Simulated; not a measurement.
# CCH3 on Al(110), ontop start, 2x2 cell: work function, bands and core levels, part 2 of 5

Aim: how the adsorbate changes the work function, the valence spectrum and the core levels in CCH3 on Al(110), ontop start, 2x2 cell.

DFT, PBE, plane-wave PAW, default files, scalar-relativistic.

So far: Starting point; The clean face.

## (2) The clean face (continued)

How the area divides among the shells (%):

```csv
shell,21.2 eV,150 eV,1486.7 eV,5414.7 eV
Al 3s,81.9,47.7,87.5,97.0
Al 3p,18.1,52.3,12.5,3.0
```

Cross sections used, in Mb an electron:

```csv
shell,21.2 eV,150 eV,1486.7 eV,5414.7 eV
Al 3s,0.15,0.028,3.5e-4,1.3e-5
Al 3p,0.070,0.018,4.0e-5,4.4e-7
```

The DOS rests on a finite mesh, so a small value at the Fermi level is uncertain. At the Fermi level the DOS is 1.19 states/eV a cell, and on the broadened curves Al 3p holds 66 % of the total there.

## (3) Relaxing the atoms

System of this step: Al20H3C2. The cell holds 25 atoms: 3 H, 2 C and 20 Al. Cell: a = 8.080 Å, b = 5.713 Å, c = 24.543 Å, α = 90.0°, β = 90.0°, γ = 90.0°. It derives from Al. How the cell was made: adsorbate; added: CCH3; site: ontop; coverage 0.25 monolayer; cell: 2x2; on one face. Regions: ad, 5 atoms (3 H and 2 C); L1, 4 atoms (4 Al); L2, 4 atoms (4 Al); L3, 4 atoms (4 Al); rest, 8 atoms (8 Al). Vacuum lies along c.

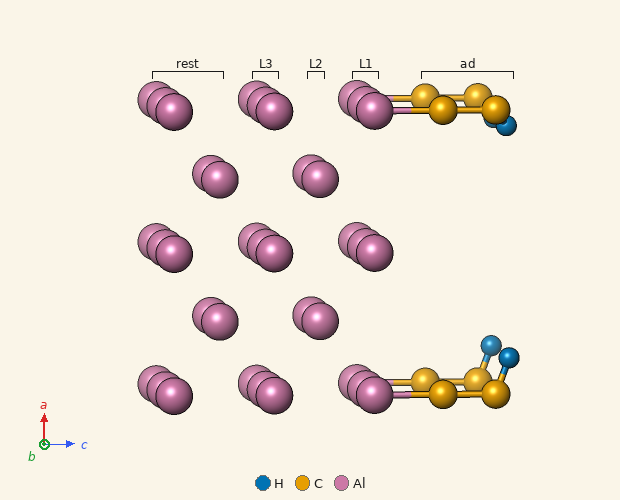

The cell of this step (hydrogen blue, carbon orange, aluminium pink). Some periodic images of atoms are drawn too.

The cut or typed positions aren't at rest, and spectra shift with geometry, so the relaxation comes first. 12 atoms are held to stand for the bulk. A dipole correction cancels the field between unlike faces.

Contents of input.yaml:

```yaml
crystal:
  lattice:
    - [8.08, 0.0, 0.0]
    - [0.0, 5.713422792, 0.0]
    - [0.0, 0.0, 24.543422792]
  atoms:
    - { symbol: H, position: [0.128570367, 0.0, 0.69441915] }
    - { symbol: H, position: [0.937966028, 0.155773524, 0.69441915] }
    - { symbol: H, position: [0.939065957, 0.844226476, 0.69441915] }
    - { symbol: C, position: [0.001267117, 0.0, 0.678936387] }
    - { symbol: C, position: [0.001198406, 0.0, 0.617820217] }
    - { symbol: Al, position: [0.0, 0.0, 0.538369196] }
    - { symbol: Al, position: [0.5, 0.0, 0.538369196] }
    - { symbol: Al, position: [0.0, 0.5, 0.538369196] }
    - { symbol: Al, position: [0.5, 0.5, 0.538369196] }
    - { symbol: Al, position: [0.25, 0.25, 0.480172109] }
    - { symbol: Al, position: [0.75, 0.25, 0.480172109] }
    - { symbol: Al, position: [0.25, 0.75, 0.480172109] }
    - { symbol: Al, position: [0.75, 0.75, 0.480172109] }
    - { symbol: Al, position: [0.0, 0.0, 0.421975023] }
    - { symbol: Al, position: [0.5, 0.0, 0.421975023] }
    - { symbol: Al, position: [0.0, 0.5, 0.421975023] }
    - { symbol: Al, position: [0.5, 0.5, 0.421975023] }
    - { symbol: Al, position: [0.25, 0.25, 0.363777937] }
    - { symbol: Al, position: [0.75, 0.25, 0.363777937] }
    - { symbol: Al, position: [0.25, 0.75, 0.363777937] }
    - { symbol: Al, position: [0.75, 0.75, 0.363777937] }
    - { symbol: Al, position: [0.0, 0.0, 0.30558085] }
    - { symbol: Al, position: [0.5, 0.0, 0.30558085] }
    - { symbol: Al, position: [0.0, 0.5, 0.30558085] }
    - { symbol: Al, position: [0.5, 0.5, 0.30558085] }
kpoints:
  mp_grid: { grid: [4, 6, 1] }
scf:
  occupations: { method: fermi_dirac, width: 0.05 }
  n_extra_bands: 19
hamiltonian:
  xc: pbe
  pseudopotentials: { kind: paw }
output:
  forces: true
  write_potential: true
  volumetric_format: []
efield:
  axis: 3
  dipole_correction: true
relax:
  f_tol: 0.03
  max_steps: 45
  constraints: [{ sites: [13, 14, 15, 16, 17, 18, 19, 20, 21, 22, 23, 24] }]
```

Command:

```bash
dft run input.yaml --threads 4 --pin off --max-ram 12288MiB --backend cpu --events-out ev --progress --plain --runs-dir out
```

Numbers of over 12 decimals in the logs are rounded to 6 here.

The log of the run:

```text
[...]
Crystal: 25 atoms, lattice volume = 1133.034 Å³
Basis set: ecut = 420 eV, 22231 PW (Γ), exchange–correlation on 120×80×360 points (8 copies of the dense FFT grid, shifted against one another)
Bands: 55, of which v1, the nominal top of the filled ones, is band 36 counted from 1 (35 counted from 0)
Symmetry: 1 space group operations
[...]
k-points: 14 of 24 (time reversal used)
[...]
SCF iter   1: F=—  HF=-11291.398205 eV  |F-HF|=—  |Δ(HF+E_count)|=         —  Δρ=2.56e-3  dr2=2.26e-1  ethr=1.77e-3  p=-0.044 e·Å  D=-7.01e-3 V/Å  ΔV_dip=0.17 eV  dr2_dipole=7.91e-2  V_vac-E_F(+/−)=4.14/3.97 eV  ⟨swp⟩=9.6  Hψ=4757  notcnv=0  defer=22
[...]
SCF iter   7: F=-11291.374486 eV  HF=-11291.374491 eV  |F-HF|=4.20e-6  |Δ(HF+E_count)|=   3.07e-6  Δρ=1.97e-5  dr2=9.15e-6  ethr=3.17e-8  p=0.116 e·Å  D=1.86e-2 V/Å  ΔV_dip=-0.46 eV  dr2_dipole=3.18e-8  V_vac-E_F(+/−)=3.56/4.01 eV  ⟨swp⟩=13.4  Hψ=7357  notcnv=0
SCF 1 converged in 7 iterations: F = -11291.374486 eV  dr2 = 9.15e-6
[...]
relax step   1: F+E_penalty+E_count = -11291.37448635 eV  Δ(F+E_penalty+E_count) = +0.000e0 eV  max|allowed force component| = 1.660e0 eV/Å  Δτ_max = 0.0000 Å  (7 SCF iters, dr2 threshold 2.25e-5 eV, accepted)
[...]
SCF iter   7: F=-11291.550411 eV  HF=-11291.550474 eV  |F-HF|=6.31e-5  |Δ(HF+E_count)|=   5.96e-6  Δρ=5.09e-5  dr2=7.81e-5  ethr=1.41e-7  p=0.109 e·Å  D=1.75e-2 V/Å  ΔV_dip=-0.43 eV  dr2_dipole=5.65e-6  V_vac-E_F(+/−)=3.56/3.99 eV  ⟨swp⟩=12.1  Hψ=6891  notcnv=0
SCF 2 converged in 7 iterations: F = -11291.550411 eV  dr2 = 7.81e-5
[...]
relax step   2: F+E_penalty+E_count = -11291.55041063 eV  Δ(F+E_penalty+E_count) = -1.759e-1 eV  max|allowed force component| = 9.423e-1 eV/Å  Δτ_max = 0.1391 Å  (7 SCF iters, dr2 threshold 1.00e-4 eV, accepted)
SCF iter   1: F=—  HF=-11291.631340 eV  |F-HF|=—  |Δ(HF+E_count)|=         —  Δρ=4.56e-3  dr2=8.82e-1  ethr=1.63e-3  p=0.109 e·Å  D=1.75e-2 V/Å  ΔV_dip=-0.43 eV  dr2_dipole=1.78e-1  V_vac-E_F(+/−)=3.60/4.03 eV  ⟨swp⟩=2.0  Hψ=1698  notcnv=0  defer=80
[...]
SCF iter   6: F=-11291.583161 eV  HF=-11291.583185 eV  |F-HF|=2.34e-5  |Δ(HF+E_count)|=   1.02e-5  Δρ=4.01e-5  dr2=3.50e-5  ethr=7.82e-8  p=0.104 e·Å  D=1.67e-2 V/Å  ΔV_dip=-0.41 eV  dr2_dipole=4.90e-6  V_vac-E_F(+/−)=3.58/3.99 eV  ⟨swp⟩=12.6  Hψ=7262  notcnv=0
SCF 3 converged in 6 iterations: F = -11291.583161 eV  dr2 = 3.50e-5
[...]
relax step   3: F+E_penalty+E_count = -11291.58316118 eV  Δ(F+E_penalty+E_count) = -3.275e-2 eV  max|allowed force component| = 3.136e-1 eV/Å  Δτ_max = 0.0605 Å  (6 SCF iters, dr2 threshold 5.55e-5 eV, accepted)
[... from here on, the SCF cycles and remarks between the steps are left out ...]
relax step   4: F+E_penalty+E_count = -11291.58608411 eV  Δ(F+E_penalty+E_count) = -2.923e-3 eV  max|allowed force component| = 7.421e-2 eV/Å  Δτ_max = 0.0148 Å  (5 SCF iters, dr2 threshold 1.09e-5 eV, accepted)
relax step   5: F+E_penalty+E_count = -11291.58627176 eV  Δ(F+E_penalty+E_count) = -1.877e-4 eV  max|allowed force component| = 3.070e-2 eV/Å  Δτ_max = 0.0100 Å  (7 SCF iters, accepted)
relax step   6: F+E_penalty+E_count = -11291.58631721 eV  Δ(F+E_penalty+E_count) = -4.544e-5 eV  max|allowed force component| = 4.995e-3 eV/Å  Δτ_max = 0.0090 Å  (6 SCF iters, accepted)
relax step   7: F+E_penalty+E_count = -11291.58637742 eV  Δ(F+E_penalty+E_count) = -6.021e-5 eV  max|allowed force component| = 1.245e-2 eV/Å  Δτ_max = 0.0264 Å  (6 SCF iters, accepted)
relax step   8: F+E_penalty+E_count = -11291.58683056 eV  Δ(F+E_penalty+E_count) = -4.531e-4 eV  max|allowed force component| = 5.859e-2 eV/Å  Δτ_max = 0.0367 Å  (7 SCF iters, accepted)
relax step   9: F+E_penalty+E_count = -11291.58918046 eV  Δ(F+E_penalty+E_count) = -2.350e-3 eV  max|allowed force component| = 1.042e-1 eV/Å  Δτ_max = 0.0618 Å  (6 SCF iters, dr2 threshold 3.43e-6 eV, accepted)
relax step  10: F+E_penalty+E_count = -11291.60289383 eV  Δ(F+E_penalty+E_count) = -1.371e-2 eV  max|allowed force component| = 2.217e-1 eV/Å  Δτ_max = 0.1446 Å  (6 SCF iters, dr2 threshold 1.09e-5 eV, accepted)
relax step  11: F+E_penalty+E_count = -11291.65376627 eV  Δ(F+E_penalty+E_count) = -5.087e-2 eV  max|allowed force component| = 3.967e-1 eV/Å  Δτ_max = 0.1951 Å  (6 SCF iters, dr2 threshold 4.91e-5 eV, accepted)
relax step  12: F+E_penalty+E_count = -11291.78577421 eV  Δ(F+E_penalty+E_count) = -1.320e-1 eV  max|allowed force component| = 7.131e-1 eV/Å  Δτ_max = 0.1955 Å  (5 SCF iters, dr2 threshold 1.00e-4 eV, accepted)
relax step  13: F+E_penalty+E_count = -11292.07465389 eV  Δ(F+E_penalty+E_count) = -2.889e-1 eV  max|allowed force component| = 1.259e0 eV/Å  Δτ_max = 0.1941 Å  (6 SCF iters, dr2 threshold 1.00e-4 eV, accepted)
relax step  14: F+E_penalty+E_count = -11292.54931622 eV  Δ(F+E_penalty+E_count) = -4.747e-1 eV  max|allowed force component| = 1.747e0 eV/Å  Δτ_max = 0.1943 Å  (6 SCF iters, dr2 threshold 1.00e-4 eV, accepted)
relax step  15: F+E_penalty+E_count = -11292.97442115 eV  Δ(F+E_penalty+E_count) = -4.251e-1 eV  max|allowed force component| = 5.250e-1 eV/Å  Δτ_max = 0.1948 Å  (5 SCF iters, dr2 threshold 1.00e-4 eV, accepted)
relax step  16: F+E_penalty+E_count = -11293.15319411 eV  Δ(F+E_penalty+E_count) = -1.788e-1 eV  max|allowed force component| = 4.287e-1 eV/Å  Δτ_max = 0.1947 Å  (6 SCF iters, dr2 threshold 2.49e-5 eV, accepted)
relax step  17: F+E_penalty+E_count = -11293.27389380 eV  Δ(F+E_penalty+E_count) = -1.207e-1 eV  max|allowed force component| = 2.256e-1 eV/Å  Δτ_max = 0.1929 Å  (6 SCF iters, dr2 threshold 1.66e-5 eV, accepted)
relax step  18: F+E_penalty+E_count = -11293.35422006 eV  Δ(F+E_penalty+E_count) = -8.033e-2 eV  max|allowed force component| = 1.896e-1 eV/Å  Δτ_max = 0.1949 Å  (6 SCF iters, dr2 threshold 1.41e-5 eV, accepted)
relax step  19: F+E_penalty+E_count = -11293.39713450 eV  Δ(F+E_penalty+E_count) = -4.291e-2 eV  max|allowed force component| = 1.361e-1 eV/Å  Δτ_max = 0.1949 Å  (6 SCF iters, dr2 threshold 9.95e-6 eV, accepted)
relax step  20: F+E_penalty+E_count = -11293.43896226 eV  Δ(F+E_penalty+E_count) = -4.183e-2 eV  max|allowed force component| = 1.504e-1 eV/Å  Δτ_max = 0.1962 Å  (6 SCF iters, dr2 threshold 9.56e-6 eV, accepted)
relax step  21: F+E_penalty+E_count = -11293.51236709 eV  Δ(F+E_penalty+E_count) = -7.340e-2 eV  max|allowed force component| = 2.100e-1 eV/Å  Δτ_max = 0.1953 Å  (6 SCF iters, dr2 threshold 1.17e-5 eV, accepted)
relax step  22: F+E_penalty+E_count = -11293.67092883 eV  Δ(F+E_penalty+E_count) = -1.586e-1 eV  max|allowed force component| = 4.408e-1 eV/Å  Δτ_max = 0.1915 Å  (5 SCF iters, dr2 threshold 4.41e-5 eV, accepted)
relax step  23: F+E_penalty+E_count = -11293.84056773 eV  Δ(F+E_penalty+E_count) = -1.696e-1 eV  max|allowed force component| = 1.773e-1 eV/Å  Δτ_max = 0.1950 Å  (5 SCF iters, dr2 threshold 1.00e-4 eV, accepted)
relax step  24: F+E_penalty+E_count = -11293.88801062 eV  Δ(F+E_penalty+E_count) = -4.744e-2 eV  max|allowed force component| = 1.446e-1 eV/Å  Δτ_max = 0.1915 Å  (5 SCF iters, dr2 threshold 5.08e-6 eV, accepted)
relax step  25: F+E_penalty+E_count = -11293.92243552 eV  Δ(F+E_penalty+E_count) = -3.442e-2 eV  max|allowed force component| = 1.124e-1 eV/Å  Δτ_max = 0.2000 Å  (6 SCF iters, dr2 threshold 3.38e-6 eV, accepted)
relax step  26: F+E_penalty+E_count = -11293.94688862 eV  Δ(F+E_penalty+E_count) = -2.445e-2 eV  max|allowed force component| = 1.764e-1 eV/Å  Δτ_max = 0.1953 Å  (5 SCF iters, dr2 threshold 7.63e-6 eV, accepted)
relax step  27: F+E_penalty+E_count = -11293.95975690 eV  Δ(F+E_penalty+E_count) = -1.287e-2 eV  max|allowed force component| = 1.103e-1 eV/Å  Δτ_max = 0.1930 Å  (5 SCF iters, dr2 threshold 1.88e-5 eV, accepted)
relax step  28: F+E_penalty+E_count = -11293.96164158 eV  Δ(F+E_penalty+E_count) = -1.885e-3 eV  max|allowed force component| = 1.736e-1 eV/Å  Δτ_max = 0.1335 Å  (5 SCF iters, dr2 threshold 4.76e-6 eV, accepted)
relax step  29: F+E_penalty+E_count = -11293.96291725 eV  Δ(F+E_penalty+E_count) = -1.276e-3 eV  max|allowed force component| = 1.645e-2 eV/Å  Δτ_max = 0.0244 Å  (4 SCF iters, dr2 threshold 1.18e-5 eV, accepted)
[...]
SCF iter   3: F=-11293.962918 eV  HF=-11293.962918 eV  |F-HF|=5.52e-8  |Δ(HF+E_count)|=   3.00e-7  Δρ=1.66e-6  dr2=3.39e-8  ethr=1.41e-10  p=0.053 e·Å  D=8.43e-3 V/Å  ΔV_dip=-0.21 eV  dr2_dipole=8.32e-12  V_vac-E_F(+/−)=3.72/3.92 eV  ⟨swp⟩=9.8  Hψ=5694  notcnv=0
SCF 30 converged in 3 iterations: F = -11293.962918 eV  dr2 = 3.39e-8
[...]
relax step  30: F+E_penalty+E_count = -11293.96291840 eV  Δ(F+E_penalty+E_count) = -1.148e-6 eV  max|allowed force component| = 1.588e-2 eV/Å  Δτ_max = 0.0000 Å  (3 SCF iters, accepted)
NSCF: frozen V_eff on 14 k-points
the band table was solved once a step of the walk had ended and its energy, with any forces and stress, was formed, with the checks that follow a solve (5804 applications of the Hamiltonian). They found nothing against the state; the energy, forces and stress were not computed again (output.eigenvalues in the input reference)
[...]
SCF converged after 3 iterations
Free energy (F): -11293.962918 eV
[...]
Internal energy: -11293.889216 eV  (E = F + TS)
E sigma→0 (E₀):  -11293.926067 eV
Entropy (-TS):   -0.073702 eV (-2.948 meV/atom)
Fermi energy:    -0.104350 eV
Dipole field:    D = 0.008427 V/Å  (p = 0.052766 e·Å, saw-weighted, corrected)
Work function:   Φ+ = 3.7164 eV   Φ− = 3.9232 eV
[...]
--- Forces (eV/Å), atoms counted from 1 ---
  atom   1  H      0.01184944    -0.00034407     0.01588313
  atom   2  H     -0.00458700     0.00339171     0.00166271
  atom   3  H     -0.00373789    -0.00323478     0.00203423
  atom   4  C     -0.00044944    -0.00068781    -0.00770332
  atom   5  C      0.00155324     0.00010435    -0.00597939
  atom   6  Al     0.00315752     0.00238163     0.00217789
  atom   7  Al     0.00040262     0.00237824    -0.00021713
  atom   8  Al     0.00308300    -0.00235983     0.00221010
  atom   9  Al     0.00012240    -0.00208579    -0.00044315
  atom  10  Al    -0.00074053     0.00011899     0.00027994
  atom  11  Al    -0.00228703     0.00004781    -0.00100552
  atom  12  Al     0.00145910    -0.00021133     0.00029743
  atom  13  Al    -0.00434935    -0.00028619    -0.00365763
  atom  14  Al    -0.14860746    -0.11713646    -0.00939560
  atom  15  Al     0.24799760    -0.12540583    -0.20662633
  atom  16  Al    -0.14865453     0.11760474    -0.00888533
  atom  17  Al     0.24806514     0.12564746    -0.20672519
  atom  18  Al     0.00376877    -0.00006530    -0.19858269
  atom  19  Al    -0.09834344     0.00010782    -0.18197651
  atom  20  Al    -0.00697894     0.00008718    -0.19297588
  atom  21  Al    -0.04342010    -0.00002891     0.03077817
  atom  22  Al    -0.00535643    -0.00301953     0.23402672
  atom  23  Al    -0.02438494     0.10086267     0.25041896
  atom  24  Al    -0.00538608     0.00302936     0.23400399
  atom  25  Al    -0.02434552    -0.10089304     0.25037740
  max |Σ_I F_I| component: 1.70e-4 eV/Å
--- Band table (eV; the first three rows and the last of 14) ---
  k-point 0: bands = [... 32 lower, -1.0894, -1.0674, -0.8834, -0.4942, -0.0446, 0.3199, 0.3374, 0.5707, ... 15 higher]
  k-point 1: bands = [... 32 lower, -0.8569, -0.8220, -0.6652, -0.5054, -0.1291, 0.0260, 0.1226, 0.3496, ... 15 higher]
  k-point 2: bands = [... 32 lower, -0.6457, -0.5492, -0.5092, -0.2838, -0.1027, 0.4072, 0.6686, 0.7799, ... 15 higher]
  k-point 13: bands = [... 32 lower, -0.7183, -0.4771, -0.3023, -0.2241, 0.0006, 0.5520, 0.9654, 1.0250, ... 15 higher]
--- Relaxed structure (30 steps of the walk, 30 accepted, 0 SCFs on fresh bases) ---
  F+E_penalty+E_count = -11293.96291840 eV   max|allowed force component| = 1.588e-2 eV/Å
  atoms:
    - { symbol: H, position: [-0.085115, -0.249998, 0.654316] }
    - { symbol: H, position: [0.743180, -0.094718, 0.627898] }
    - { symbol: H, position: [0.742777, 0.595612, 0.627887] }
    - { symbol: C, position: [-0.177709, -0.249752, 0.621406] }
    - { symbol: C, position: [-0.097411, -0.249922, 0.565107] }
    - { symbol: Al, position: [0.017661, 0.022433, 0.535431] }
    - { symbol: Al, position: [0.490336, 0.00239255, 0.534436] }
    - { symbol: Al, position: [0.017624, 0.477666, 0.535442] }
    - { symbol: Al, position: [0.490360, 0.497632, 0.534438] }
    - { symbol: Al, position: [0.255438, 0.250029, 0.477690] }
    - { symbol: Al, position: [0.749854, 0.250039, 0.479184] }
    - { symbol: Al, position: [0.252842, 0.750011, 0.477265] }
    - { symbol: Al, position: [0.759193, 0.750063, 0.494346] }
    - { symbol: Al, position: [0.0, 0.0, 0.421975] }
    - { symbol: Al, position: [0.5, 0.0, 0.421975] }
    - { symbol: Al, position: [0.0, 0.500000, 0.421975] }
    - { symbol: Al, position: [0.5, 0.500000, 0.421975] }
    - { symbol: Al, position: [0.25, 0.250000, 0.363777937] }
    - { symbol: Al, position: [0.75, 0.250000, 0.363777937] }
    - { symbol: Al, position: [0.25, 0.75, 0.363777937] }
    - { symbol: Al, position: [0.75, 0.75, 0.363777937] }
    - { symbol: Al, position: [0.0, 0.0, 0.30558085] }
    - { symbol: Al, position: [0.5, 0.0, 0.30558085] }
    - { symbol: Al, position: [0.0, 0.500000, 0.30558085] }
    - { symbol: Al, position: [0.5, 0.500000, 0.30558085] }
```

Elapsed: 4.1 min, on 4 threads of Intel Xeon 6975P-C (Granite Rapids), shared host; peak memory 2 GiB; 16 min of CPU time.

Relaxation path (22 of 30):

```csv
step,energy less that of the first step (eV),largest force component (eV/Å)
1,0.0000,1.6596
2,-0.1759,0.9423
4,-0.2116,0.0742
5,-0.2118,0.0307
7,-0.2119,0.0124
8,-0.2123,0.0586
9,-0.2147,0.1042
11,-0.2793,0.3967
12,-0.4113,0.7131
13,-0.7002,1.2591
15,-1.5999,0.5250
16,-1.7787,0.4287
18,-1.9797,0.1896
19,-2.0226,0.1361
20,-2.0645,0.1504
22,-2.2964,0.4408
23,-2.4661,0.1773
24,-2.5135,0.1446
26,-2.5724,0.1764
27,-2.5853,0.1103
29,-2.5884,0.0164
30,-2.5884,0.0159
```

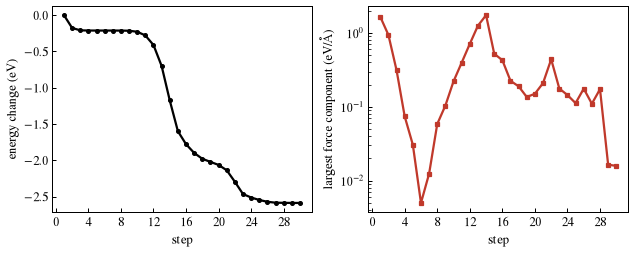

Energy and largest force along the relaxation.

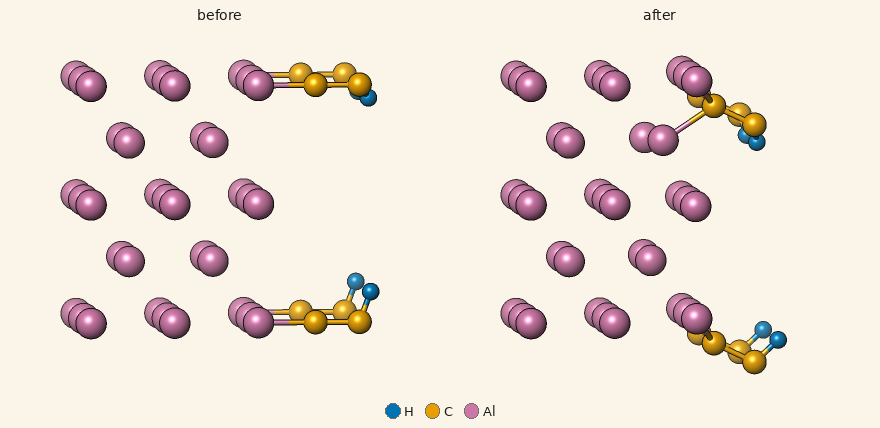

The structure before and after the relaxation, drawn at the same scale.

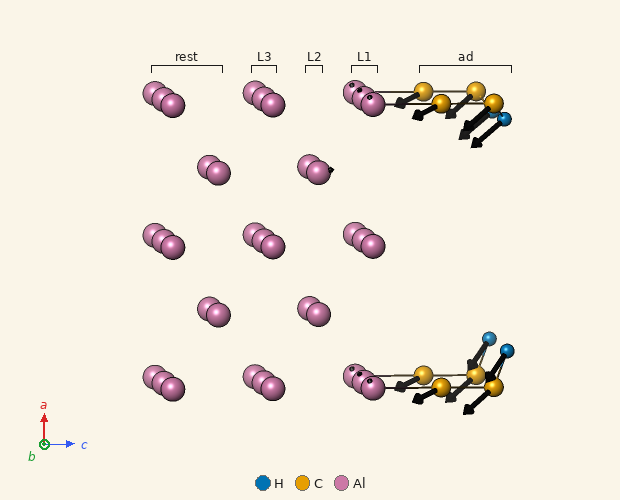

Displacements in the relaxation, scaled; the longest in the cell stands for 2.68 Å. Some periodic images of atoms are drawn too.

The atoms that moved most (Å):

```csv
atom,dx,dy,dz,length
H3,-1.586,-1.420,-1.633,2.683
H2,-1.574,-1.431,-1.633,2.682
C4,-1.446,-1.427,-1.412,2.474
H1,-1.727,-1.428,-0.984,2.447
C5,-0.797,-1.428,-1.294,2.085
Al13,0.074,0.000,0.348,0.356
Al6,0.143,0.128,-0.072,0.205
Al8,0.142,-0.128,-0.072,0.204
```

This step gave:

```
free energy               : -11293.9629 eV
energy at zero smearing   : -11293.9261 eV
smearing term TS          : 0.07370 eV
Fermi energy              : -0.1044 eV
symmetry operations       : 1
work function, upper face : 3.716 eV
work function, lower face : 3.923 eV
```

The relaxation ends 104 meV an atom lower, with a largest force component of 0.016 eV/Å on the free atoms. For the work function, upper face, step 2 gave 3.95 eV; this run, with 25 atoms, gives 3.72 eV (-6 %).

(Continued in part 3 of 5.)

[Logs are printed without paths, hosts, clocks, repeated set-up lines and the standing remarks that a program may print on its own settings, such as how far it seeks lower states.]

[Hosts, paths, dates, database ids (printed as entryN), source tags and the programs' standing remarks are cut or masked in the printed files.]

[Maps of the electrostatic potential energy from the program leave out the sawtooth potential of an applied field or a dipole correction, so their vacuum need not be flat; work functions include it.]
